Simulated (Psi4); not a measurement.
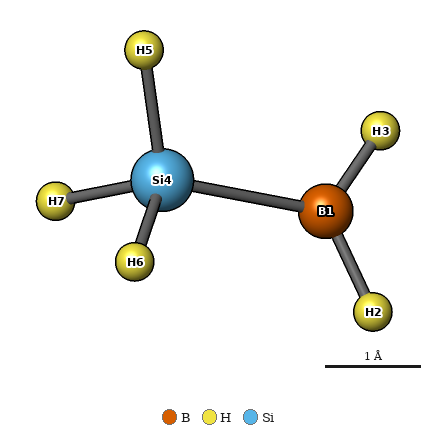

*The structure as given in the input (ball-and-stick view, seen at a tilt; atoms are numbered from 1 in the order of the input).*

Bond lengths as drawn: B–H 1.17 Å, B–Si 1.96 Å and H–Si 1.47 Å.

**Property calculation, with input and output: BSiH$_{5}$**

- system: BSiH$_{5}$ (BH2(SiH3))
- method: CASSCF/6-31G*, RHF (Psi4 1.11)

The geometry comes from this level: GFN2-xTB.

**Input (calc.dat)**
```
memory 1.6 GB

molecule geom {
  0 1
  B      0.595540     1.038560     0.005960
  H      1.765140     1.076930     0.027400
  H      0.039220     2.066980    -0.048000
  Si    -0.377680    -0.657970     0.018400
  H     -1.713750    -0.605710     0.632990
  H      0.300530    -1.764180     0.713070
  H     -0.608990    -1.154610    -1.349820
  symmetry c1
}

set {
  reference           rhf
  puream              true
  scf_type            df
  restricted_docc     [9]
  active              [7]
  mcscf_type          df
  mcscf_maxiter       80
  mcscf_r_convergence 0.0001
  mcscf_e_convergence 1e-06
  nat_orbs            true
}

e, wfn = energy('casscf/6-31G*', return_wfn=True)
oeprop(wfn, 'DIPOLE', 'QUADRUPOLE', 'MULLIKEN_CHARGES', 'LOWDIN_CHARGES', title='CASSCF')
```

Machine: 1 thread of Intel Xeon @ 2.90GHz (Ice Lake), 64 GiB of memory available, shared host.

Run as:
```bash
psi4 -i calc.dat -o calc.out -n 1
```

**What the program printed**
```
Psi4 1.11 release

   => Loading Basis Set <=

    Name: 6-31G*
    Role: ORBITAL
    Keyword: BASIS

         ---------------------------------------------------------
                                   SCF
                              RHF Reference
                        1 Threads,   1525 MiB Core
         ---------------------------------------------------------

  ==> Geometry <==

    Molecular point group: c1
    Full point group: C1

    Geometry (in Angstrom), charge = 0, multiplicity = 1:

       Center              X                  Y                   Z               Mass
    ------------   -----------------  -----------------  -----------------  -----------------
         B            0.691607331775     1.205684648121    -0.006665457863    11.009305360000
         H            1.861207331775     1.244054648121     0.014774542137     1.007825032230
         H            0.135287331775     2.234104648121    -0.060625457863     1.007825032230
         SI          -0.281612668225    -0.490845351879     0.005774542137    27.976926534650
         H           -1.617682668225    -0.438585351879     0.620364542137     1.007825032230
         H            0.396597331775    -1.597055351879     0.700444542137     1.007825032230
         H           -0.512922668225    -0.987485351879    -1.362445457863     1.007825032230

  Running in c1 symmetry.

  Rotational constants: A =      2.25532  B =      0.37317  C =      0.35759 [cm^-1]
  Rotational constants: A =  67612.79531  B =  11187.48692  C =  10720.17755 [MHz]
  Nuclear repulsion =   48.520134215931222

  Charge       = 0
  Multiplicity = 1
  Electrons    = 24
  Nalpha       = 12
  Nbeta        = 12

  ==> Algorithm <==

  SCF Algorithm Type is DF.
  DIIS enabled.
  MOM disabled.
  Fractional occupation disabled.
  Guess Type is SAD.
  Energy threshold   = 1.00e-08
  Density threshold  = 1.00e-08
  Integral threshold = 1.00e-12

  ==> Primary Basis <==

  Basis Set: 6-31G*
    Blend: 6-31G*
    Number of shells: 24
    Number of basis functions: 42
    Number of Cartesian functions: 44
    Spherical Harmonics?: true
    Max angular momentum: 2

   => Loading Basis Set <=

    Name: (6-31G* AUX)
    Role: JKFIT
    Keyword: DF_BASIS_SCF

  ==> Integral Setup <==

  DFHelper Memory: AOs need 0.005 GiB; user supplied 1.118 GiB.
  SCF_SUBTYPE=INCORE selected. In-core MEM_DF algorithm will be used.
  Using in-core AOs.

  ==> MemDFJK: Density-Fitted J/K Matrices <==

    J tasked:                   Yes
    K tasked:                   Yes
    wK tasked:                   No
    Memory [MiB]:              1144
    Algorithm:                 Core
    Schwarz Cutoff:           1E-12
    Mask sparsity (%):       0.0000
    Fitting Condition:        1E-10

   => Auxiliary Basis Set <=

  Basis Set: (6-31G* AUX)
    Blend: CC-PVDZ-JKFIT
    Number of shells: 105
    Number of basis functions: 297
    Number of Cartesian functions: 336
    Spherical Harmonics?: true
    Max angular momentum: 3

  Minimum eigenvalue in the overlap matrix is 1.2237701079E-02.
  Reciprocal condition number of the overlap matrix is 2.9290261597E-03.
    Using symmetric orthogonalization.

  ==> Pre-Iterations <==

  SCF Guess: Superposition of Atomic Densities via on-the-fly atomic UHF (no occupation information).

   -------------------------
    Irrep   Nso     Nmo
   -------------------------
     A         42      42
   -------------------------
    Total      42      42
   -------------------------

  ==> Iterations <==

                           Total Energy        Delta E     RMS |[F,P]|

   @DF-RHF iter SAD:  -315.62443861406490   -3.15624e+02   0.00000e+00
   @DF-RHF iter   1:  -316.42923363735758   -8.04795e-01   3.12961e-03 DIIS/ADIIS
   @DF-RHF iter   2:  -316.45420550342055   -2.49719e-02   1.00712e-03 DIIS/ADIIS
   @DF-RHF iter   3:  -316.45733460709590   -3.12910e-03   2.74989e-04 DIIS/ADIIS
   @DF-RHF iter   4:  -316.45762457155297   -2.89964e-04   5.29030e-05 DIIS
   @DF-RHF iter   5:  -316.45763504218530   -1.04706e-05   9.97387e-06 DIIS
   @DF-RHF iter   6:  -316.45763536013391   -3.17949e-07   1.94580e-06 DIIS
   @DF-RHF iter   7:  -316.45763537123122   -1.10973e-08   3.39840e-07 DIIS
   @DF-RHF iter   8:  -316.45763537165465   -4.23427e-10   1.16271e-07 DIIS
   @DF-RHF iter   9:  -316.45763537173252   -7.78755e-11   4.64411e-08 DIIS
   @DF-RHF iter  10:  -316.45763537174861   -1.60867e-11   1.07355e-08 DIIS
   @DF-RHF iter  11:  -316.45763537174912   -5.11591e-13   1.46040e-09 DIIS
  Energy and wave function converged.

  ==> Post-Iterations <==

    Orbital Energies [Eh]
    ---------------------

    Doubly Occupied:

       1A    -68.732360     2A     -7.605648     3A     -6.101962
       4A     -4.207330     5A     -4.206991     6A     -4.206400
       7A     -0.756566     8A     -0.660478     9A     -0.519061
      10A     -0.475844    11A     -0.460485    12A     -0.431434

    Virtual:

      13A      0.052861    14A      0.177441    15A      0.181220
      16A      0.221277    17A      0.296411    18A      0.302614
      19A      0.327011    20A      0.365305    21A      0.398931
      22A      0.447379    23A      0.469348    24A      0.571222
      25A      0.610018    26A      0.680570    27A      0.805989
      28A      0.876535    29A      0.876819    30A      0.891023
      31A      0.934178    32A      1.082470    33A      1.181195
      34A      1.187764    35A      1.328623    36A      1.444461
      37A      1.451800    38A      1.527049    39A      1.642917
      40A      1.905718    41A      2.026796    42A      2.149819

    Final Occupation by Irrep:
              A
    DOCC [    12 ]
    NA   [    12 ]
    NB   [    12 ]

  @DF-RHF Final Energy:  -316.45763537174912

   => Energetics <=

    Nuclear Repulsion Energy =             48.5201342159312219
    One-Electron Energy =                -533.2264205968413080
    Two-Electron Energy =                 168.2486510091609659
    Total Energy =                       -316.4576353717491202

Computation Completed

Properties will be evaluated at   0.000000,   0.000000,   0.000000 [a0]

Properties computed using the SCF density matrix

 Multipole Moments:

 ------------------------------------------------------------------------------------
     Multipole            Electronic (a.u.)      Nuclear  (a.u.)        Total (a.u.)
 ------------------------------------------------------------------------------------

 L = 1.  Multiply by 2.5417464519 to convert [e a0] to [Debye]
 Dipole X            :          0.5840870           -0.4196213            0.1644657
 Dipole Y            :          1.0197530           -0.7339289            0.2858241
 Dipole Z            :          0.0816584           -0.0755342            0.0061242
 Magnitude           :                                                    0.3298210

 ------------------------------------------------------------------------------------

	total time  =          1 seconds =       0.02 minutes
  Constructing Basis Sets for MCSCF...

   => Loading Basis Set <=

    Name: (6-31G* AUX)
    Role: JKFIT
    Keyword: DF_BASIS_SCF

         ---------------------------------------------------------
                Multi-Configurational Self-Consistent Field
                            (a 'D E T C I' module)

         ---------------------------------------------------------

   ==> Parameters <==

    EX LEVEL       =        6      H0 BLOCKSIZE  =     1000
    VAL EX LEVEL   =        0      H0 GUESS SIZE =     1000
    H0COUPLINGSIZE =        0      H0 COUPLING   =       NO
    MAXITER        =       12      NUM PRINT     =       20
    NUM ROOTS      =        1      ICORE         =        1
    PRINT LVL      =        1      FCI           =      YES
    R CONV         = 1.00e-07      MIXED         =      YES
    E CONV         = 1.00e-06      MIXED4        =      YES
    R4S            =       NO      REPL OTF      =       NO
    DIAG METHOD    =      SEM      FOLLOW ROOT   =        0
    PRECONDITIONER = DAVIDSON      UPDATE        = DAVIDSON
    S              =   0.0000      Ms0           =      YES
    GUESS VECTOR   =  H0BLOCK      OPENTYPE      =     NONE
    COLLAPSE SIZE  =        1      HD AVG        = EVANGELISTI
    MAX NUM VECS   =       13      REF SYM       =     AUTO
    IOPEN        =       NO

    EX ALLOW       =  1  1  1  1  1  1
    STATE AVERAGE  =  0(1.00)

   ==> CI Orbital and Space information <==

   ------------------------------------
               Space    Total     A
   ------------------------------------
                 Nso       42    42
                 Nmo       42    42
               Ndocc       12    12
               Nsocc        0     0
   ------------------------------------
               MCSCF Spaces
   ------------------------------------
         Frozen DOCC        0     0
     Restricted DOCC        9     9
              Active        7     7
     Restricted UOCC       26    26
         Frozen UOCC        0     0
   ------------------------------------

   ==> Setting up CI strings <==

    There are 35 alpha and 35 beta strings
    The CI space requires 1225 (1.22E+03) determinants and 1 blocks

   ==> Setting up DF-MCSCF integrals <==

  DFHelper Memory: AOs need 0.005 GiB; user supplied 1.192 GiB.
  SCF_SUBTYPE=INCORE selected. In-core MEM_DF algorithm will be used.
  Using in-core AOs.

  ==> MemDFJK: Density-Fitted J/K Matrices <==

    J tasked:                   Yes
    K tasked:                   Yes
    wK tasked:                   No
    Memory [MiB]:              1220
    Algorithm:                 Core
    Schwarz Cutoff:           1E-12
    Mask sparsity (%):       0.0000
    Fitting Condition:        1E-10

   => Auxiliary Basis Set <=

  Basis Set: (6-31G* AUX)
    Blend: CC-PVDZ-JKFIT
    Number of shells: 105
    Number of basis functions: 297
    Number of Cartesian functions: 336
    Spherical Harmonics?: true
    Max angular momentum: 3

  DFHelper Memory: AOs need 0.005 GiB; user supplied 1.192 GiB.
  SCF_SUBTYPE=INCORE selected. In-core MEM_DF algorithm will be used.
  Using in-core AOs.

   ==> Starting DF-MCSCF iterations <==

           Iter         Total Energy       Delta E   Orb RMS    CI RMS  NCI NORB
   @DF-MCSCF  1:   -316.464942800088   -7.3074e-03  9.89e-04  8.59e-07    5    1  Initial CI
   @DF-MCSCF  2:   -316.480510506736   -1.5568e-02  2.53e-03  4.34e-07    8    1  TS
   @DF-MCSCF  3:   -316.484992066619   -4.4816e-03  1.32e-03  6.75e-07    7    1  TS
   @DF-MCSCF  4:   -316.486854604326   -1.8625e-03  8.35e-04  6.20e-07    7    1  TS, DIIS
   @DF-MCSCF  5:   -316.488939865498   -2.0853e-03  7.87e-04  2.46e-07    8    1  TS, DIIS
   @DF-MCSCF  6:   -316.490284872555   -1.3450e-03  7.24e-04  1.86e-07    8    1  TS, DIIS
   @DF-MCSCF  7:   -316.490619344268   -3.3447e-04  7.57e-04  5.19e-07    7    1  TS, DIIS
   @DF-MCSCF  8:   -316.492827270505   -2.2079e-03  4.85e-04  3.92e-07    8    1  TS, DIIS
   @DF-MCSCF  9:   -316.493878099823   -1.0508e-03  4.52e-04  2.62e-07    8    1  TS, DIIS
   @DF-MCSCF 10:   -316.494488034935   -6.0994e-04  6.36e-04  3.26e-07    8    1  TS, DIIS
   @DF-MCSCF 11:   -316.494045876957    4.4216e-04  4.86e-04  3.10e-07    8    1  TS, DIIS
   @DF-MCSCF 12:   -316.493150879968    8.9500e-04  4.65e-04  3.22e-07    8    1  TS, DIIS
   @DF-MCSCF 13:   -316.493592881081   -4.4200e-04  3.32e-04  1.92e-07    8    1  TS, DIIS
   @DF-MCSCF 14:   -316.494169357239   -5.7648e-04  2.39e-04  3.18e-07    8    1  TS, DIIS
   @DF-MCSCF 15:   -316.494181746951   -1.2390e-05  2.64e-04  7.34e-08    8    1  TS, DIIS
   @DF-MCSCF 16:   -316.494227676497   -4.5930e-05  2.16e-04  1.78e-07    8    1  TS, DIIS
   @DF-MCSCF 17:   -316.494255858584   -2.8182e-05  1.34e-04  1.63e-07    8    1  TS, DIIS
   @DF-MCSCF 18:   -316.494302839073   -4.6980e-05  7.81e-05  9.91e-08    8    1  TS, DIIS
   @DF-MCSCF 19:   -316.494319689910   -1.6851e-05  4.54e-05  7.13e-08    8    1  TS, DIIS
   @DF-MCSCF 20:   -316.494327895578   -8.2057e-06  2.92e-05  1.36e-08    9    1  TS, DIIS
   @DF-MCSCF 21:   -316.494333387994   -5.4924e-06  2.37e-05  9.15e-09    9    1  TS, DIIS
   @DF-MCSCF 22:   -316.494337813222   -4.4252e-06  1.88e-05  9.72e-09    9    1  TS, DIIS
   @DF-MCSCF 23:   -316.494341128240   -3.3150e-06  1.26e-05  9.11e-09    9    1  TS, DIIS
   @DF-MCSCF 24:   -316.494343062383   -1.9341e-06  6.92e-06  1.13e-08    9    1  TS, DIIS
   @DF-MCSCF 25:   -316.494343156811   -9.4428e-08  4.83e-06  1.87e-09    9    1  TS, DIIS

          @DF-MCSCF has converged!

   @DF-MCSCF Final Energy: -316.494343156811055

   Computing CI Natural Orbitals

   ==> Starting CI iterations <==

    H0 Block Eigenvalue = -316.49426234

    Simultaneous Expansion Method (Block Davidson Method)
    Using 1 initial trial vectors

     Iter   Root       Total Energy       Delta E      C RMS

   @CI  0:     0   -316.494262337860   -7.8311E+00   1.4679E-02
   @CI  1:     0   -316.494340929261   -7.8591E-05   2.4305E-03
   @CI  2:     0   -316.494342967386   -2.0381E-06   5.8790E-04
   @CI  3:     0   -316.494343132973   -1.6559E-07   2.2196E-04 c

   ==> Energetics <==

    SCF energy =         -316.457635371749120
    Total MCSCF energy = -316.494343156811055

   ==> MCSCF root 0 information <==

    MCSCF Root 0 energy =  -316.494343132973313

   Active Space Natural occupation numbers:

         A   1.992914         A   1.980257         A   1.970042
         A   0.025158         A   0.013619         A   0.009663
         A   0.008347

   The 20 most important determinants:

    *   1   -0.985819  (    0,    0)  10AX 11AX 12AX
    *   2    0.071864  (    4,    4)  10AX 11AX 14AX
    *   3    0.070982  (    2,    2)  10AX 12AX 13AX
    *   4    0.061307  (    1,    1)  10AX 11AX 13AX
    *   5    0.054831  (   22,   22)  11AX 12AX 16AX
    *   6    0.035364  (   10,   10)  10AX 11AX 15AX
    *   7   -0.032027  (    1,   10)  10AX 11AX 13AA 15AB
    *   8   -0.032027  (   10,    1)  10AX 11AX 13AB 15AA
    *   9    0.024979  (    2,   11)  10AX 12AX 13AA 15AB
    *  10    0.024979  (   11,    2)  10AX 12AX 13AB 15AA
    *  11    0.023862  (   11,   11)  10AX 12AX 15AX
    *  12   -0.021283  (    1,   11)  10AX 11AA 12AB 13AA 15AB
    *  13   -0.021283  (   11,    1)  10AX 11AB 12AA 13AB 15AA
    *  14   -0.019455  (    2,   10)  10AX 11AB 12AA 13AA 15AB
    *  15   -0.019455  (   10,    2)  10AX 11AA 12AB 13AB 15AA
    *  16    0.018779  (   21,   21)  10AX 12AX 16AX
    *  17    0.016753  (    4,    5)  10AX 11AA 12AB 14AX
    *  18    0.016753  (    5,    4)  10AX 11AB 12AA 14AX
    *  19   -0.013968  (    2,    5)  10AX 12AX 13AA 14AB
    *  20   -0.013968  (    5,    2)  10AX 12AX 13AB 14AA

Properties will be evaluated at   0.000000,   0.000000,   0.000000 [a0]

Properties computed using the CASSCF density matrix

 Multipole Moments:

 ------------------------------------------------------------------------------------
     Multipole            Electronic (a.u.)      Nuclear  (a.u.)        Total (a.u.)
 ------------------------------------------------------------------------------------

 L = 1.  Multiply by 2.5417464519 to convert [e a0] to [Debye]
 Dipole X            :          0.5610827           -0.4196213            0.1414614
 Dipole Y            :          0.9780625           -0.7339289            0.2441336
 Dipole Z            :          0.0551252           -0.0755342           -0.0204090
 Magnitude           :                                                    0.2828940

 ------------------------------------------------------------------------------------

Properties will be evaluated at   0.000000,   0.000000,   0.000000 [a0]

Properties computed using the CASSCF density matrix

 Multipole Moments:

 ------------------------------------------------------------------------------------
     Multipole            Electronic (a.u.)      Nuclear  (a.u.)        Total (a.u.)
 ------------------------------------------------------------------------------------

 L = 1.  Multiply by 2.5417464519 to convert [e a0] to [Debye]
 Dipole X            :          0.5610827           -0.4196213            0.1414614
 Dipole Y            :          0.9780625           -0.7339289            0.2441336
 Dipole Z            :          0.0551252           -0.0755342           -0.0204090
 Magnitude           :                                                    0.2828940

 L = 2.  Multiply by 1.3450342976 to convert [e a0^2] to [Debye ang]
 Quadrupole XX       :        -53.8579985           35.7876224          -18.0703760
 Quadrupole XY       :        -33.4771255           33.2280255           -0.2490999
 Quadrupole XZ       :          0.2180495           -0.1908688            0.0271806
 Quadrupole YY       :        -92.9757258           74.6293675          -18.3463583
 Quadrupole YZ       :          1.0459893           -0.8651396            0.1808497
 Quadrupole ZZ       :        -25.9343277            9.7715585          -16.1627692
 Traceless XX        :          3.7313522           -4.2752270           -0.5438749
 Traceless YY        :        -35.3863752           34.5665181           -0.8198571
 Traceless ZZ        :         31.6550230          -30.2912910            1.3637320

 ------------------------------------------------------------------------------------
  Mulliken Charges: (a.u.)
   Center  Symbol    Alpha    Beta     Spin     Total
       1     B     2.51952  2.51952  0.00000 -0.03903
       2     H     0.50844  0.50844  0.00000 -0.01688
       3     H     0.50842  0.50842  0.00000 -0.01685
       4    SI     6.78189  6.78189  0.00000  0.43622
       5     H     0.56348  0.56348  0.00000 -0.12697
       6     H     0.56351  0.56351  0.00000 -0.12703
       7     H     0.55474  0.55474  0.00000 -0.10947

   Total alpha = 12.00000, Total beta = 12.00000, Total charge =  0.00000

  Lowdin Charges: (a.u.)
   Center  Symbol    Alpha    Beta     Spin     Total
       1     B     2.58011  2.58011  0.00000 -0.16023
       2     H     0.47909  0.47909  0.00000  0.04182
       3     H     0.47907  0.47907  0.00000  0.04187
       4    SI     6.86951  6.86951  0.00000  0.26098
       5     H     0.53317  0.53317  0.00000 -0.06633
       6     H     0.53319  0.53319  0.00000 -0.06638
       7     H     0.52587  0.52587  0.00000 -0.05173

  Total alpha = 12.00000, Total beta = 12.00000, Total charge =  0.00000

    Psi4 run time: 0:00:11.52
```

**Results in brief**

| quantity | value |
| --- | --- |
| outcome | converged |
| total energy | −316.494343 hartree |
| SCF energy | −316.457635 hartree |
| CASSCF energy | −316.494343 hartree |
| correlation energy | −0.036708 hartree |
| basis functions | 42 |
| wall time | 13 s |
| peak memory | 0.23 GiB |

The record of the run, not the program, notes: active space taken by orbital order; may be a local solution.
